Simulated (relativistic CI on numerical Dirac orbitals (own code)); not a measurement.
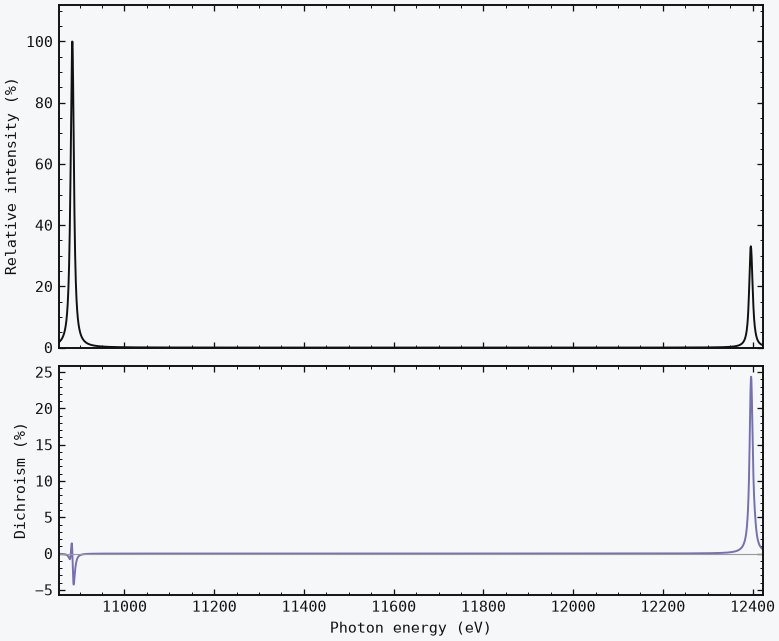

Computed core-level spectrum (absorption) of an ion of charge +7 in a field of Td symmetry with 10Dq = −15,600 cm⁻¹. Multiplet model: relativistic Dirac–Coulomb–Breit theory, one configuration a step, Slater integrals scaled by 1, 10 K, Voigt broadening (Lorentzian 7.5 eV, Gaussian 1 eV full widths), computed with a radial Dirac CI code. Dichroism is for the ground state at zero temperature, magnetised by an exchange field of 10 meV on Sz.

Which element and which edge or line is it?

L₂,₃ X-ray absorption of Os⁷⁺, initial configuration [Xe] 4f¹⁴ 5d. The main maxima lie at 10883.7 eV (100) and 12396.2 eV (33), heights in % of the largest; the centroid is at 11271.8 eV. The lower edge holds 0.74 of the intensity (branching ratio, edges parted at 11642 eV), and the core spin-orbit splitting of the orbitals is 1550 eV. The ground state has S = 0.50. The circular dichroism (Δm = −1 less Δm = +1) is largest at 12397.0 eV, 24 % of the isotropic maximum; its integrals over the lower and upper edge are −0.007 and 0.061 of the sum over the three polarisations. The magnetised ground state has ⟨Lz⟩ = 1.18 and ⟨Sz⟩ = −0.45.

Note: free-ion energies, so absolute edge positions are off by a few eV from solids.
